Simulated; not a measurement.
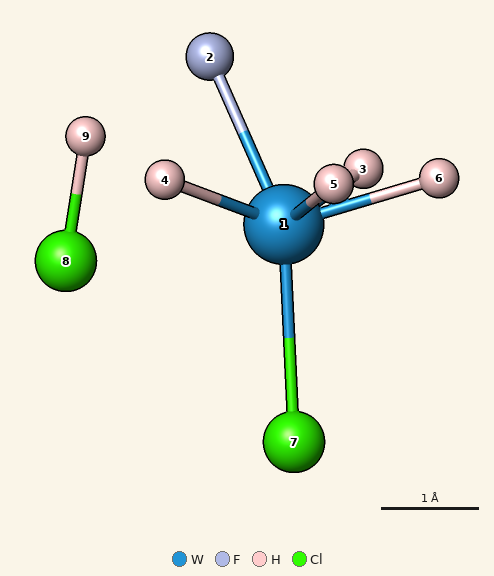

Fig. 1: The input geometry (ball-and-stick view, seen at a tilt; atoms are numbered from 1 in the order of the input). Sticks mark near contacts.

## Nudged elastic band, with input and output: WH5Cl2F (part 1 of 2)

WH5Cl2F, computed with RKS PBE/def2-SVP.

The run did not end well. One setting was made poor on purpose. It belongs to a series of runs on one base structure; here: band between the two ends.

### Input
```yaml
crystal:
  periodic: [false, false, false]
  atoms:
    - { symbol: W, position_ang: [0.061081, 0.066587, -0.082208] }
    - { symbol: F, position_ang: [0.182564, 0.184031, 1.880851] }
    - { symbol: H, position_ang: [1.232047, -1.048072, 0.488266] }
    - { symbol: H, position_ang: [-1.078221, 1.209622, 0.496233] }
    - { symbol: H, position_ang: [-1.561826, -0.367878, -0.221252] }
    - { symbol: H, position_ang: [-0.336595, -1.56541, -0.22561] }
    - { symbol: Cl, position_ang: [0.63973, 0.663155, -2.167672] }
    - { symbol: Cl, position_ang: [2.026985, 2.086989, 0.734977] }
    - { symbol: H, position_ang: [1.476236, 1.523276, 1.794215] }
basis:
  gaussian: { orbitals: def2-SVP }
hamiltonian:
  xc: pbe
neb:
  order_check: false
  images: 7
  f_tol: 0.03
  max_iterations: 60
  initial_path: linear
  final_atoms:
    - { symbol: W, position_ang: [0.25280866, 0.26492587, -0.3447721] }
    - { symbol: F, position_ang: [0.14077356, 0.14459199, 2.11823303] }
    - { symbol: H, position_ang: [1.46097074, -0.65436517, 0.37336162] }
    - { symbol: H, position_ang: [-0.695545, 1.44843145, 0.37650014] }
    - { symbol: H, position_ang: [-1.35112027, -0.1302555, 0.01771823] }
    - { symbol: H, position_ang: [-0.10141409, -1.3489965, 0.01558371] }
    - { symbol: Cl, position_ang: [0.3047746, 0.32334301, -2.57756547] }
    - { symbol: Cl, position_ang: [1.81863355, 1.86835774, 0.57335837] }
    - { symbol: H, position_ang: [0.81211925, 0.8362671, 2.14538246] }
```

Command:
```bash
dft run input.yaml --threads 2 --pin off --max-ram 3072MiB --backend cpu --events-out ev --progress --plain --runs-dir out
```

### Output
```
Engine: dft, aarch64-unknown-linux-gnu
Functional definition: PBE
  parameter kappa = 0.804
  parameter beta = 0.06672455060314922
  exchange = pbe_x(kappa = kappa, mu = beta*pi^2/3)
  correlation = pbe_c(beta = beta)
1135 factors; their error is unknown
mean field evaluation 1: about -29644.5802 eV, gradient 3.8e1 eV
mean field evaluation 2: about -29529.4653 eV, gradient 2.4e2 eV
mean field evaluation 4: about -29646.2929 eV, gradient 2.6e1 eV
mean field evaluation 8: about -29647.9675 eV, gradient 2.2e-1 eV
mean field evaluation 16: about -29647.9046 eV, gradient 1.1e-3 eV
mean field -29647.90458392 eV, -1089.5403973875 hartree, gradient 6.1e-5 eV, S^2 0.000000; 0 other end points of the search recorded, 0 dependent functions left out
the calculation of the forces begins
reference -29647.90464687 eV, -1089.5403997007 hartree; 31, 31 occupied and 76, 76 virtual orbitals, 1135 factors
1135 factors; their error is unknown
mean field evaluation 32: about -29648.5053 eV, gradient 2.1e-2 eV
mean field -29648.50531309 eV, -1089.5624737774 hartree, gradient 3.7e-5 eV, S^2 0.000000; 0 other end points of the search recorded, 0 dependent functions left out
[... from here on the field's lines of each further geometry are left out, up to the last ...]
NEB iter   1: max|band force component| = 2.315e0 eV/Å  barrier→ = 0.4631 eV  barrier← = 1.0639 eV  Δτ_max = 0.2000 Å  (273 SCF iters)
NEB iter   2: max|band force component| = 1.135e0 eV/Å  barrier→ = 0.0845 eV  barrier← = 0.6852 eV  Δτ_max = 0.1460 Å  (263 SCF iters)
NEB iter   3: max|band force component| = 2.127e0 eV/Å  barrier→ = 0.1357 eV  barrier← = 0.7364 eV  Δτ_max = 0.0742 Å  (258 SCF iters)
NEB iter   4: max|band force component| = 4.771e-1 eV/Å  barrier→ = 0.0337 eV  barrier← = 0.6344 eV  CI = image 2  Δτ_max = 0.0629 Å  (223 SCF iters)
NEB iter   5: max|band force component| = 2.611e-1 eV/Å  barrier→ = 0.0361 eV  barrier← = 0.6368 eV  CI = image 2  Δτ_max = 0.1438 Å  (226 SCF iters)
NEB iter   6: max|band force component| = 8.373e-1 eV/Å  barrier→ = 0.0346 eV  barrier← = 0.6353 eV  CI = image 2  Δτ_max = 0.0733 Å  (246 SCF iters)
NEB iter   7: max|band force component| = 2.784e-1 eV/Å  barrier→ = 0.0308 eV  barrier← = 0.6315 eV  CI = image 2  Δτ_max = 0.0637 Å  (224 SCF iters)
NEB iter   8: max|band force component| = 2.370e-1 eV/Å  barrier→ = 0.0270 eV  barrier← = 0.6277 eV  CI = image 2  Δτ_max = 0.0759 Å  (223 SCF iters)
NEB iter   9: max|band force component| = 1.393e-1 eV/Å  barrier→ = 0.0215 eV  barrier← = 0.6222 eV  CI = image 2  Δτ_max = 0.1520 Å  (223 SCF iters)
NEB iter  10: max|band force component| = 7.711e-2 eV/Å  barrier→ = 0.0127 eV  barrier← = 0.6134 eV  CI = image 2  Δτ_max = 0.1455 Å  (228 SCF iters)
NEB iter  11: max|band force component| = 8.957e-1 eV/Å  barrier→ = 0.0075 eV  barrier← = 0.6082 eV  CI = image 1  Δτ_max = 0.0734 Å  (233 SCF iters)
NEB iter  12: max|band force component| = 4.371e-1 eV/Å  barrier→ = 0.0209 eV  barrier← = 0.6216 eV  CI = image 2  Δτ_max = 0.1463 Å  (232 SCF iters)
NEB iter  13: max|band force component| = 1.108e0 eV/Å  barrier→ = 0.0188 eV  barrier← = 0.6196 eV  CI = image 1  Δτ_max = 0.0740 Å  (240 SCF iters)
NEB iter  14: max|band force component| = 1.110e0 eV/Å  barrier→ = 0.0172 eV  barrier← = 0.6179 eV  CI = image 1  Δτ_max = 0.1470 Å  (238 SCF iters)
NEB iter  15: max|band force component| = 8.061e-1 eV/Å  barrier→ = 0.0310 eV  barrier← = 0.6318 eV  CI = image 1  Δτ_max = 0.1994 Å  (242 SCF iters)
NEB iter  16: max|band force component| = 9.588e-1 eV/Å  barrier→ = 0.0566 eV  barrier← = 0.6573 eV  CI = image 3  Δτ_max = 0.2000 Å  (256 SCF iters)
NEB iter  17: max|band force component| = 6.686e-1 eV/Å  barrier→ = 0.0539 eV  barrier← = 0.6546 eV  CI = image 1  Δτ_max = 0.2000 Å  (240 SCF iters)
NEB iter  18: max|band force component| = 1.958e0 eV/Å  barrier→ = 0.1216 eV  barrier← = 0.7223 eV  CI = image 4  Δτ_max = 0.1021 Å  (245 SCF iters)
NEB iter  19: max|band force component| = 3.142e-1 eV/Å  barrier→ = 0.0339 eV  barrier← = 0.6346 eV  CI = image 4  Δτ_max = 0.2000 Å  (236 SCF iters)
NEB iter  20: max|band force component| = 7.670e-1 eV/Å  barrier→ = 0.0294 eV  barrier← = 0.6301 eV  CI = image 2  Δτ_max = 0.1009 Å  (234 SCF iters)
NEB iter  21: max|band force component| = 6.048e-1 eV/Å  barrier→ = 0.0331 eV  barrier← = 0.6338 eV  CI = image 2  Δτ_max = 0.0978 Å  (229 SCF iters)
NEB iter  22: max|band force component| = 2.568e-1 eV/Å  barrier→ = 0.0014 eV  barrier← = 0.6021 eV  CI = image 3  Δτ_max = 0.1033 Å  (232 SCF iters)
NEB iter  23: max|band force component| = 2.620e-1 eV/Å  barrier→ = 0.0234 eV  barrier← = 0.6241 eV  CI = image 3  Δτ_max = 0.0500 Å  (239 SCF iters)
NEB iter  24: max|band force component| = 1.973e-1 eV/Å  barrier→ = 0.0090 eV  barrier← = 0.6098 eV  CI = image 3  Δτ_max = 0.0497 Å  (226 SCF iters)
NEB iter  25: max|band force component| = 1.454e-1 eV/Å  barrier→ = -0.0035 eV  barrier← = 0.5973 eV  CI = image 3  Δτ_max = 0.0501 Å  (233 SCF iters)
NEB iter  26: max|band force component| = 2.443e-1 eV/Å  barrier→ = -0.0084 eV  barrier← = 0.5923 eV  CI = image 3  Δτ_max = 0.0251 Å  (223 SCF iters)
NEB iter  27: max|band force component| = 8.610e-2 eV/Å  barrier→ = -0.0081 eV  barrier← = 0.5926 eV  CI = image 3  Δτ_max = 0.0502 Å  (226 SCF iters)
NEB iter  28: max|band force component| = 9.002e-2 eV/Å  barrier→ = -0.0048 eV  barrier← = 0.5959 eV  CI = image 3  Δτ_max = 0.0251 Å  (225 SCF iters)
NEB iter  29: max|band force component| = 6.244e-2 eV/Å  barrier→ = -0.0051 eV  barrier← = 0.5956 eV  CI = image 3  Δτ_max = 0.0251 Å  (230 SCF iters)
NEB iter  30: max|band force component| = 3.147e-2 eV/Å  barrier→ = -0.0051 eV  barrier← = 0.5956 eV  CI = image 3  Δτ_max = 0.0486 Å  (234 SCF iters)
NEB iter  31: max|band force component| = 3.553e-2 eV/Å  barrier→ = -0.0052 eV  barrier← = 0.5955 eV  CI = image 3  Δτ_max = 0.0110 Å  (223 SCF iters)
NEB iter  32: max|band force component| = 3.789e-2 eV/Å  barrier→ = -0.0055 eV  barrier← = 0.5952 eV  CI = image 3  Δτ_max = 0.0055 Å  (224 SCF iters)
NEB iter  33: max|band force component| = 3.628e-2 eV/Å  barrier→ = -0.0056 eV  barrier← = 0.5951 eV  CI = image 3  Δτ_max = 0.0110 Å  (230 SCF iters)
NEB iter  34: max|band force component| = 3.509e-2 eV/Å  barrier→ = -0.0058 eV  barrier← = 0.5949 eV  CI = image 3  Δτ_max = 0.0109 Å  (230 SCF iters)
NEB iter  35: max|band force component| = 3.486e-2 eV/Å  barrier→ = -0.0061 eV  barrier← = 0.5947 eV  CI = image 3  Δτ_max = 0.0219 Å  (229 SCF iters)
NEB iter  36: max|band force component| = 3.708e-2 eV/Å  barrier→ = -0.0068 eV  barrier← = 0.5940 eV  CI = image 3  Δτ_max = 0.0219 Å  (228 SCF iters)
NEB iter  37: max|band force component| = 3.965e-2 eV/Å  barrier→ = -0.0076 eV  barrier← = 0.5931 eV  CI = image 3  Δτ_max = 0.0219 Å  (220 SCF iters)
NEB iter  38: max|band force component| = 5.204e-2 eV/Å  barrier→ = -0.0081 eV  barrier← = 0.5926 eV  CI = image 3  Δτ_max = 0.0110 Å  (220 SCF iters)
NEB iter  39: max|band force component| = 5.275e-2 eV/Å  barrier→ = -0.0088 eV  barrier← = 0.5920 eV  CI = image 3  Δτ_max = 0.0219 Å  (225 SCF iters)
NEB iter  40: max|band force component| = 5.291e-2 eV/Å  barrier→ = -0.0088 eV  barrier← = 0.5919 eV  CI = image 3  Δτ_max = 0.0437 Å  (222 SCF iters)
NEB iter  41: max|band force component| = 5.920e-2 eV/Å  barrier→ = -0.0117 eV  barrier← = 0.5890 eV  CI = image 3  Δτ_max = 0.0852 Å  (223 SCF iters)
NEB iter  42: max|band force component| = 3.710e-1 eV/Å  barrier→ = -0.0146 eV  barrier← = 0.5861 eV  CI = image 1  Δτ_max = 0.0430 Å  (225 SCF iters)
NEB iter  43: max|band force component| = 2.097e-1 eV/Å  barrier→ = -0.0120 eV  barrier← = 0.5887 eV  CI = image 3  Δτ_max = 0.0851 Å  (222 SCF iters)
NEB iter  44: max|band force component| = 4.376e-1 eV/Å  barrier→ = -0.0134 eV  barrier← = 0.5873 eV  CI = image 1  Δτ_max = 0.1723 Å  (226 SCF iters)
NEB iter  45: max|band force component| = 8.686e-1 eV/Å  barrier→ = 0.0722 eV  barrier← = 0.6729 eV  CI = image 3  Δτ_max = 0.0854 Å  (241 SCF iters)
NEB iter  46: max|band force component| = 8.436e-1 eV/Å  barrier→ = -0.0080 eV  barrier← = 0.5927 eV  CI = image 4  Δτ_max = 0.1746 Å  (223 SCF iters)
NEB iter  47: max|band force component| = 5.642e-1 eV/Å  barrier→ = -0.0037 eV  barrier← = 0.5970 eV  CI = image 1  Δτ_max = 0.1986 Å  (226 SCF iters)
NEB iter  48: max|band force component| = 1.088e0 eV/Å  barrier→ = 0.0592 eV  barrier← = 0.6599 eV  CI = image 5  Δτ_max = 0.1007 Å  (239 SCF iters)
NEB iter  49: max|band force component| = 6.809e-1 eV/Å  barrier→ = 0.0117 eV  barrier← = 0.6124 eV  CI = image 1  Δτ_max = 0.1025 Å  (235 SCF iters)
NEB iter  50: max|band force component| = 5.287e-1 eV/Å  barrier→ = 0.0108 eV  barrier← = 0.6115 eV  CI = image 1  Δτ_max = 0.1013 Å  (233 SCF iters)
NEB iter  51: max|band force component| = 4.356e-1 eV/Å  barrier→ = -0.0108 eV  barrier← = 0.5900 eV  CI = image 5  Δτ_max = 0.1004 Å  (236 SCF iters)
NEB iter  52: max|band force component| = 2.938e-1 eV/Å  barrier→ = -0.0211 eV  barrier← = 0.5796 eV  CI = image 5  Δτ_max = 0.1025 Å  (223 SCF iters)
NEB iter  53: max|band force component| = 3.321e-1 eV/Å  barrier→ = -0.0233 eV  barrier← = 0.5774 eV  CI = image 5  Δτ_max = 0.0505 Å  (236 SCF iters)
NEB iter  54: max|band force component| = 2.664e-1 eV/Å  barrier→ = -0.0213 eV  barrier← = 0.5795 eV  CI = image 5  Δτ_max = 0.0505 Å  (223 SCF iters)
NEB iter  55: max|band force component| = 2.325e-1 eV/Å  barrier→ = -0.0216 eV  barrier← = 0.5791 eV  CI = image 5  Δτ_max = 0.0502 Å  (224 SCF iters)
NEB iter  56: max|band force component| = 1.525e-1 eV/Å  barrier→ = -0.0219 eV  barrier← = 0.5788 eV  CI = image 5  Δτ_max = 0.1017 Å  (223 SCF iters)
NEB iter  57: max|band force component| = 2.692e-1 eV/Å  barrier→ = -0.0216 eV  barrier← = 0.5792 eV  CI = image 5  Δτ_max = 0.0501 Å  (232 SCF iters)
NEB iter  58: max|band force component| = 2.320e-1 eV/Å  barrier→ = -0.0225 eV  barrier← = 0.5782 eV  CI = image 5  Δτ_max = 0.0501 Å  (224 SCF iters)
NEB iter  59: max|band force component| = 1.592e-1 eV/Å  barrier→ = -0.0226 eV  barrier← = 0.5782 eV  CI = image 5  Δτ_max = 0.1023 Å  (228 SCF iters)
the calculation of the forces begins
reference -29648.03682413 eV, -1089.5452571258 hartree; 31, 31 occupied and 76, 76 virtual orbitals, 1135 factors
these checks for a lower state are left out or cut short: starts, cluster_reference, orbital_swaps, neighbouring_geometries, increment
1135 factors; their error is unknown
mean field -29648.35729499 eV, -1089.5570342126 hartree, gradient 2.0e-5 eV, S^2 0.000000; 0 other end points of the search recorded, 0 dependent functions left out
the calculation of the forces begins
reference -29648.35735904 eV, -1089.5570365664 hartree; 31, 31 occupied and 76, 76 virtual orbitals, 1135 factors
NEB iter  60: max|band force component| = 1.002e-1 eV/Å  barrier→ = -0.0227 eV  barrier← = 0.5781 eV  CI = image 5  Δτ_max = 0.0920 Å  (235 SCF iters)
```

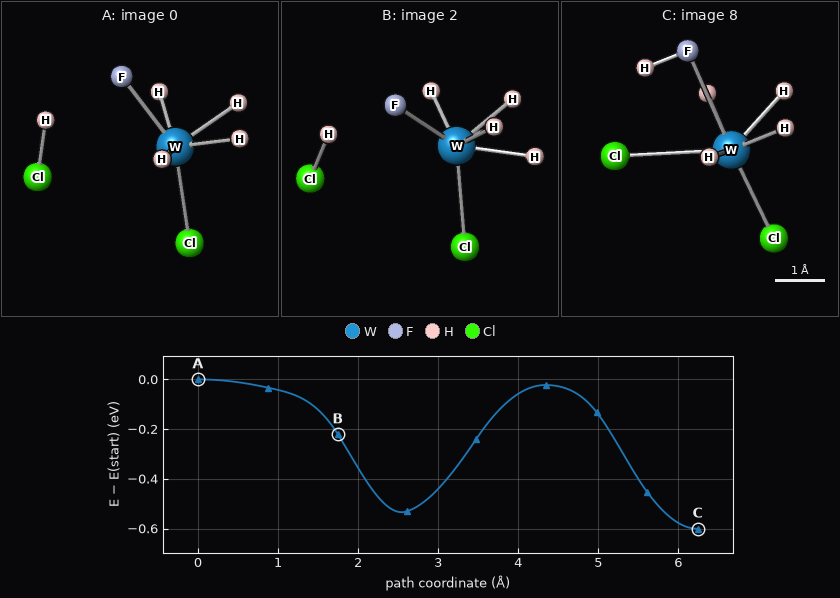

Fig. 2: Images of the last band (counted from 0; ball-and-stick, seen at a tilt) above the energy along the path; the line is a cubic interpolation that uses the forces. No image lies above both ends; the end is 0.601 eV below the start. A local maximum stands at image 5, −0.023 eV from the start. The path is 6.24 Å long. The band had not converged after 60 iterations.

Time and hardware: the PBE/def2-SVP path search behind this (9 atoms in its input) lasted 27 min of wall time on 2 threads of Arm Neoverse N1, with a peak memory of 0.16 GiB. The host was shared, so the time is rough. The program was a development build.
